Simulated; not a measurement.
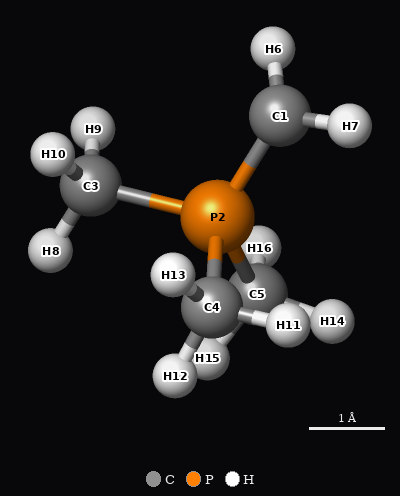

*The input geometry (ball-and-stick view, seen at a tilt; atoms are numbered from 1 in the order of the input).*

# Geometry relaxation of C₄H₁₁P (part 1 of 2)

System: C₄H₁₁P, SMILES C=P(C)(C)C.
Method: HF/6-31G*, RHF.

The geometry comes from this level: PBE0-D4/def2-TZVP. Figures and captions count atoms from 1; the log counts them from 0 in places.

## Input file
```yaml
crystal:
  periodic: [false, false, false]
  atoms:
    - {symbol: C, position_ang: [0.345570, 1.428160, -1.257630]}
    - {symbol: P, position_ang: [0.040980, 0.201650, -0.176370]}
    - {symbol: C, position_ang: [0.925320, 0.477250, 1.376960]}
    - {symbol: C, position_ang: [0.579130, -1.392090, -0.840630]}
    - {symbol: C, position_ang: [-1.653840, -0.191360, 0.419340]}
    - {symbol: H, position_ang: [0.313640, 2.449270, -0.896850]}
    - {symbol: H, position_ang: [0.095840, 1.266900, -2.299490]}
    - {symbol: H, position_ang: [0.683090, -0.287450, 2.116900]}
    - {symbol: H, position_ang: [0.637430, 1.453660, 1.771930]}
    - {symbol: H, position_ang: [1.997280, 0.485640, 1.181820]}
    - {symbol: H, position_ang: [0.076530, -1.558150, -1.795640]}
    - {symbol: H, position_ang: [0.330600, -2.211980, -0.164630]}
    - {symbol: H, position_ang: [1.654080, -1.361980, -1.016130]}
    - {symbol: H, position_ang: [-2.278850, -0.431250, -0.443350]}
    - {symbol: H, position_ang: [-1.677570, -1.026060, 1.125630]}
    - {symbol: H, position_ang: [-2.069220, 0.697830, 0.898130]}
basis:
  gaussian: {orbitals: "6-31G*"}
total_charge: 0
hamiltonian: {xc: hf}
relax: {f_tol: 0.002}
output: {orbitals: {seedname: orbitals}}
```

Hardware: 1 thread of Arm Neoverse V2, 24 GiB of memory available, shared host.

Command:
```bash
dft run run.yaml --threads 1 --pin off --max-ram 3480MiB --events-out events.jsonl --progress --plain --runs-dir runs
```

## What the program printed
```
The last accepted step is kept in runs//last_step.txt (removed where the run ends without a failure and the disk answers)
Functional definition: HF
  name "HF"
  exchange = exact_x
  correlation = 0
1212 factors; integrals over basis functions are off by at most 4.3e-4 eV
mean field evaluation 1: about -13562.1862 eV, gradient 3.6e1 eV
mean field evaluation 2: about -13562.2711 eV, gradient 3.6e1 eV
mean field evaluation 4: about -13565.8344 eV, gradient 3.5e0 eV
mean field evaluation 8: about -13565.8770 eV, gradient 1.5e-1 eV
mean field -13565.87707801 eV, -498.5367873350 hartree, gradient 2.4e-5 eV, S^2 0.000000; 0 other end points of the search recorded, 0 dependent functions left out
the calculation of the forces begins
reference -13565.87707801 eV, -498.5367873350 hartree; 25, 25 occupied and 76, 76 virtual orbitals, 1212 factors
relax step   1: F+E_penalty+E_count = -13565.87707801 eV  Δ(F+E_penalty+E_count) = +0.000e0 eV  max|allowed force component| = 3.927e-1 eV/Å  Δτ_max = 0.0000 Å  (33 SCF iters, accepted)
these checks for a lower state are left out or cut short: starts, cluster_reference, orbital_swaps, neighbouring_geometries, increment
1212 factors; integrals over basis functions are off by at most 4.2e-4 eV
mean field evaluation 16: about -13565.8982 eV, gradient 2.2e-4 eV
mean field -13565.89821422 eV, -498.5375640766 hartree, gradient 1.4e-5 eV, S^2 0.000000; 0 other end points of the search recorded, 0 dependent functions left out
the calculation of the forces begins
reference -13565.89821422 eV, -498.5375640766 hartree; 25, 25 occupied and 76, 76 virtual orbitals, 1212 factors
relax step   2: F+E_penalty+E_count = -13565.89821422 eV  Δ(F+E_penalty+E_count) = -2.114e-2 eV  max|allowed force component| = 1.894e-1 eV/Å  Δτ_max = 0.0266 Å  (32 SCF iters, accepted)
these checks for a lower state are left out or cut short: starts, cluster_reference, orbital_swaps, neighbouring_geometries, increment
1212 factors; integrals over basis functions are off by at most 4.2e-4 eV
mean field -13565.90016595 eV, -498.5376358013 hartree, gradient 1.2e-5 eV, S^2 0.000000; 0 other end points of the search recorded, 0 dependent functions left out
the calculation of the forces begins
reference -13565.90016595 eV, -498.5376358013 hartree; 25, 25 occupied and 76, 76 virtual orbitals, 1212 factors
relax step   3: F+E_penalty+E_count = -13565.90016595 eV  Δ(F+E_penalty+E_count) = -1.952e-3 eV  max|allowed force component| = 4.492e-2 eV/Å  Δτ_max = 0.0116 Å  (25 SCF iters, accepted)
these checks for a lower state are left out or cut short: starts, cluster_reference, orbital_swaps, neighbouring_geometries, increment
1212 factors; integrals over basis functions are off by at most 4.2e-4 eV
mean field -13565.90045082 eV, -498.5376462700 hartree, gradient 1.3e-5 eV, S^2 0.000000; 0 other end points of the search recorded, 0 dependent functions left out
the calculation of the forces begins
reference -13565.90045082 eV, -498.5376462700 hartree; 25, 25 occupied and 76, 76 virtual orbitals, 1212 factors
relax step   4: F+E_penalty+E_count = -13565.90045082 eV  Δ(F+E_penalty+E_count) = -2.849e-4 eV  max|allowed force component| = 8.512e-3 eV/Å  Δτ_max = 0.0081 Å  (24 SCF iters, accepted)
these checks for a lower state are left out or cut short: starts, cluster_reference, orbital_swaps, neighbouring_geometries, increment
1212 factors; integrals over basis functions are off by at most 4.2e-4 eV
mean field evaluation 32: about -13565.7996 eV, gradient 4.3e-1 eV
mean field -13565.90045684 eV, -498.5376464913 hartree, gradient 8.6e-6 eV, S^2 0.000000; 0 other end points of the search recorded, 0 dependent functions left out
the calculation of the forces begins
reference -13565.90045684 eV, -498.5376464913 hartree; 25, 25 occupied and 76, 76 virtual orbitals, 1212 factors
relax step   5: F+E_penalty+E_count = -13565.90045684 eV  Δ(F+E_penalty+E_count) = -6.021e-6 eV  max|allowed force component| = 3.960e-2 eV/Å  Δτ_max = 0.0041 Å  (25 SCF iters, accepted)
these checks for a lower state are left out or cut short: starts, cluster_reference, orbital_swaps, neighbouring_geometries, increment
1212 factors; integrals over basis functions are off by at most 4.2e-4 eV
mean field -13565.90054140 eV, -498.5376495990 hartree, gradient 1.8e-5 eV, S^2 0.000000; 0 other end points of the search recorded, 0 dependent functions left out
the calculation of the forces begins
reference -13565.90054140 eV, -498.5376495990 hartree; 25, 25 occupied and 76, 76 virtual orbitals, 1212 factors
relax step   6: F+E_penalty+E_count = -13565.90054140 eV  Δ(F+E_penalty+E_count) = -8.456e-5 eV  max|allowed force component| = 1.334e-2 eV/Å  Δτ_max = 0.0052 Å  (23 SCF iters, accepted)
these checks for a lower state are left out or cut short: starts, cluster_reference, orbital_swaps, neighbouring_geometries, increment
1212 factors; integrals over basis functions are off by at most 4.2e-4 eV
mean field -13565.90057266 eV, -498.5376507477 hartree, gradient 2.1e-5 eV, S^2 0.000000; 0 other end points of the search recorded, 0 dependent functions left out
the calculation of the forces begins
reference -13565.90057266 eV, -498.5376507477 hartree; 25, 25 occupied and 76, 76 virtual orbitals, 1212 factors
relax step   7: F+E_penalty+E_count = -13565.90057266 eV  Δ(F+E_penalty+E_count) = -3.126e-5 eV  max|allowed force component| = 3.005e-3 eV/Å  Δτ_max = 0.0068 Å  (23 SCF iters, accepted)
these checks for a lower state are left out or cut short: starts, cluster_reference, orbital_swaps, neighbouring_geometries, increment
1212 factors; integrals over basis functions are off by at most 4.2e-4 eV
mean field -13565.90057770 eV, -498.5376509328 hartree, gradient 2.5e-5 eV, S^2 0.000000; 0 other end points of the search recorded, 0 dependent functions left out
the calculation of the forces begins
reference -13565.90057770 eV, -498.5376509328 hartree; 25, 25 occupied and 76, 76 virtual orbitals, 1212 factors
relax step   8: F+E_penalty+E_count = -13565.90057770 eV  Δ(F+E_penalty+E_count) = -5.038e-6 eV  max|allowed force component| = 2.385e-3 eV/Å  Δτ_max = 0.0030 Å  (22 SCF iters, accepted)
these checks for a lower state are left out or cut short: starts, cluster_reference, orbital_swaps, neighbouring_geometries, increment
1212 factors; integrals over basis functions are off by at most 4.2e-4 eV
mean field -13565.90057804 eV, -498.5376509451 hartree, gradient 1.8e-5 eV, S^2 0.000000; 0 other end points of the search recorded, 0 dependent functions left out
the calculation of the forces begins
reference -13565.90057804 eV, -498.5376509451 hartree; 25, 25 occupied and 76, 76 virtual orbitals, 1212 factors
relax step   9: F+E_penalty+E_count = -13565.90057804 eV  Δ(F+E_penalty+E_count) = -3.348e-7 eV  max|allowed force component| = 9.298e-4 eV/Å  Δτ_max = 0.0005 Å  (20 SCF iters, accepted)
1212 factors; integrals over basis functions are off by at most 4.2e-4 eV
mean field evaluation 64: about -13565.4209 eV, gradient 1.3e1 eV
```

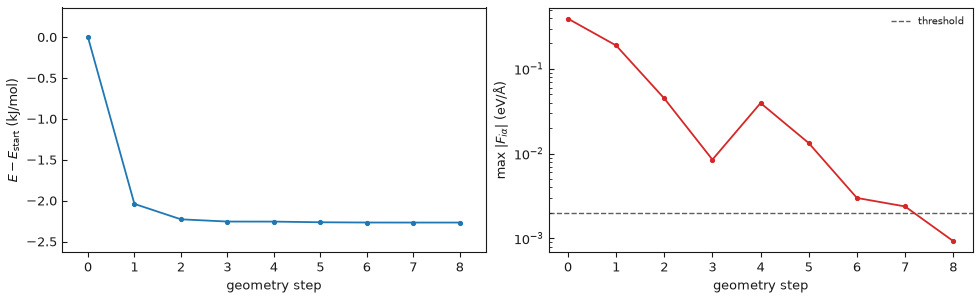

*Progress of the relaxation, step by step (the first geometry is step 0 here and step 1 in the log).*

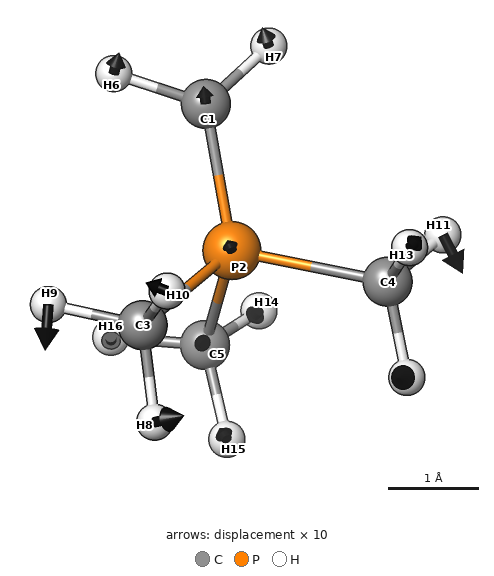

*The starting structure with the displacements as black arrows, magnified 10 times (ball-and-stick view, seen at a tilt). The two geometries are laid on each other by the best rigid fit.*

Over 8 geometry steps the energy falls by 2.27 kJ/mol. The largest force component goes from 0.39 to 0.00093 eV/Å. The largest move after the best rigid fit is that of H9, 0.052 Å. Largest moves by element: H 0.052 Å, C 0.021 Å, P 0.015 Å. Among the contacts that change: P2–C3 1.809 → 1.823 Å, P2–C5 1.839 → 1.850 Å, C1–P2 1.663 → 1.671 Å, C3–H10 1.090 → 1.082 Å. (Atoms are counted from 1 in the order of the input.)

```
mean field -13565.90057804 eV, -498.5376509451 hartree, gradient 1.8e-5 eV, S^2 0.000000; 1 other end points of the search recorded, 0 dependent functions left out
the calculation of the forces begins
reference -13565.90057804 eV, -498.5376509451 hartree; 25, 25 occupied and 76, 76 virtual orbitals, 1212 factors
Total energy: -13565.90057804 eV, -498.5376509451 hartree
Atom 0 at     0.351042     1.442612    -1.271087 Å, force    -0.000396    -0.000794     0.000636 eV/Å
Atom 1 at     0.034511     0.212735    -0.184746 Å, force     0.000930     0.000467    -0.000366 eV/Å
Atom 2 at     0.929162     0.476093     1.382081 Å, force     0.000057     0.000356     0.000191 eV/Å
Atom 3 at     0.581861    -1.398042    -0.840882 Å, force    -0.000205    -0.000172    -0.000280 eV/Å
Atom 4 at    -1.670291    -0.182620     0.414941 Å, force    -0.000343     0.000012    -0.000071 eV/Å
Atom 5 at     0.326624     2.459009    -0.916616 Å, force    -0.000028    -0.000152    -0.000163 eV/Å
Atom 6 at     0.109218     1.285519    -2.308466 Å, force     0.000054     0.000186     0.000165 eV/Å
Atom 7 at     0.715800    -0.309530     2.098704 Å, force    -0.000055     0.000048    -0.000161 eV/Å
Atom 8 at     0.631838     1.425048     1.815399 Å, force     0.000107     0.000014     0.000188 eV/Å
Atom 9 at     1.993489     0.510862     1.188360 Å, force    -0.000088     0.000010    -0.000003 eV/Å
Atom 10 at     0.070610    -1.602592    -1.775473 Å, force     0.000095    -0.000175    -0.000105 eV/Å
Atom 11 at     0.364943    -2.203971    -0.148278 Å, force    -0.000043     0.000134    -0.000027 eV/Å
Atom 12 at     1.645804    -1.365026    -1.036994 Å, force    -0.000089     0.000064     0.000029 eV/Å
Atom 13 at    -2.301713    -0.429983    -0.432387 Å, force    -0.000086    -0.000023     0.000028 eV/Å
Atom 14 at    -1.689108    -1.011965     1.117034 Å, force     0.000094     0.000031    -0.000050 eV/Å
Atom 15 at    -2.093779     0.691892     0.898402 Å, force    -0.000004    -0.000004    -0.000012 eV/Å
Dipole moment:    -0.177724    -0.496029     0.445947 e Å
```

Cost: the run behind this (16 atoms in its input) took 25 s of wall time on one thread of Arm Neoverse V2. The machine was shared, so the time is rough. The program was a development build.
